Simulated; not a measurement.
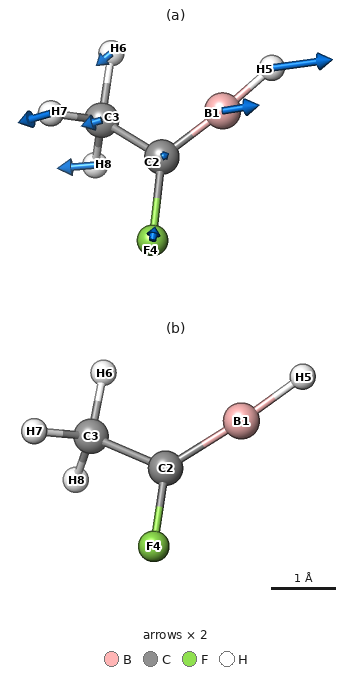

The structure of C2H4BF before (top) and after (bottom) a relaxation, at one scale. The blue arrows give the displacements, magnified 2 times.

Style: ball-and-stick. Shown at a tilt.



All numbers below come from an electronic-structure code, RKS PBE-D4/def2-SVP. (force threshold 0.03 eV/Å; at most 250 steps)

Q: Describe what moved and what it gained.

A: Over 8 geometry steps the energy falls by 71.9 kcal/mol. Largest force component: 12 eV/Å at the start, 0.024 eV/Å at the end. The largest move after the best rigid fit is that of H5, 0.52 Å. Largest moves by element: H 0.52 Å, B 0.32 Å, C 0.18 Å, F 0.12 Å. Among the contacts that change: B1–C3 2.064 → 2.556 Å, B1–C2 1.206 → 1.418 Å, C2–C3 1.326 → 1.497 Å, B1–H5 1.032 → 1.195 Å. Among the angles between lasting bonds that change: B1–C2–C3 109.1° → 122.6°, H7–C3–H8 121.0° → 108.2°, C2–C3–H6 121.3° → 111.5°. The run took 11 s on 2 threads of Arm Neoverse V1, with other jobs on the host.
